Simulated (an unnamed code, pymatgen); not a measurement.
# What cell gives these lines?

A single-phase powder gives the lines below with neutrons of λ = 1.622 Å. It contains Lu, Co and N. Its calculated density is 10.67 g/cm³.

The pattern is calculated, not measured: kinematic powder neutron diffraction, constant wavelength, bound coherent scattering lengths of natural elements, Lorentz factor 1/(sin² θ cos θ), nuclear scattering alone (pymatgen; no thermal factor). Listed are lines of intensity 0.1 or more between 0° and 150°.

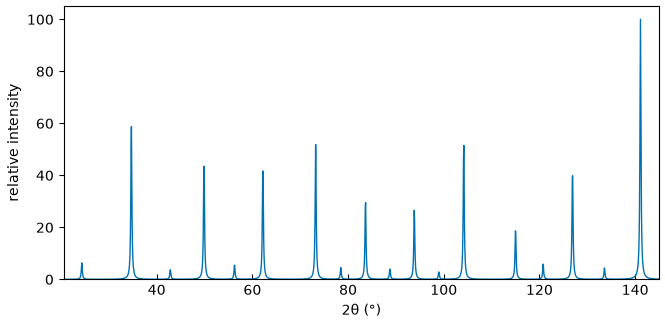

```tsv
2θ (°)	I
24.345	6.3
34.698	59.8
42.841	3.9
49.885	45.9
56.262	5.6
62.194	44.5
73.224	51.8
78.480	4.5
83.639	30.6
88.746	4.2
93.844	27.1
98.973	2.9
104.175	53.1
115.007	19.4
120.774	5.9
126.910	42.6
133.589	4.3
141.115	100.0
```

Find the lattice, the cell and the symmetry.

Take 1/d² = (2 sin θ/λ)² for each line. The values are whole multiples N of one number, 0.067597 Å⁻², so the metric is cubic with N = h² + k² + l².

```
 2θ (°)  1/d² (Å⁻²)   N       hkl  a = d√N (Å)
 24.345     0.06760   1       100       3.8462
 34.698     0.13519   2       110       3.8463
 42.841     0.20279   3       111       3.8463
 49.885     0.27039   4       200       3.8463
 56.262     0.33799   5       210       3.8462
 62.194     0.40558   6       211       3.8462
 73.224     0.54078   8       220       3.8462
 78.480     0.60838   9  221, 300       3.8462
 83.639     0.67598  10       310       3.8462
 88.746     0.74356  11       311       3.8462
 93.844     0.81116  12       222       3.8462
 98.973     0.87877  13       320       3.8462
104.175     0.94636  14       321       3.8462
115.007     1.08156  16       400       3.8462
120.774     1.14916  17  410, 322       3.8462
126.910     1.21675  18  411, 330       3.8462
133.589     1.28434  19       331       3.8462
141.115     1.35195  20       420       3.8462
```

Cell: a = 3.8462 Å; volume 56.9 Å³.

In the true structure no condition holds for general hkl: the lattice is primitive. The space group sets no further condition on zones or rows. Absences alone leave P23, Pm-3, P432, P-43m and Pm-3m; intensities must choose among them.

The cell's mass is ρV/1.6605 = 366 u, which 1 × LuCo3N (365.77 u each) matches.

The structure behind the pattern is LuCo3N in Pm-3m (no. 221):

| site | atom | x | y | z |
| --- | --- | --- | --- | --- |
| 1a | Lu | 0 | 0 | 0 |
| 3c | Co | 1/2 | 1/2 | 0 |
| 1b | N | 1/2 | 1/2 | 1/2 |

The structure is made up (other elements in a known structure type) and was relaxed with DFT (PBEsol) in that symmetry; it need not be stable.

Measured cost of the runs behind these results (LuCo3N), all on 4 threads of Arm Neoverse V2, shared host:

| program | run | level | atoms | k-mesh | cutoff | wall time |
| --- | --- | --- | --- | --- | --- | --- |
| pymatgen | neutron powder pattern | – | – | – | – | 1.2 s |
| unnamed code | cell relaxation | PBEsol, spin-polarised | 5 | 7×7×7 | 420 eV | 21 s |

[Logs are printed without paths, hosts, clocks, repeated set-up lines and the standing remarks that a program may print on its own settings, such as how far it seeks lower states.]

[A formula made up here can match a known compound.]
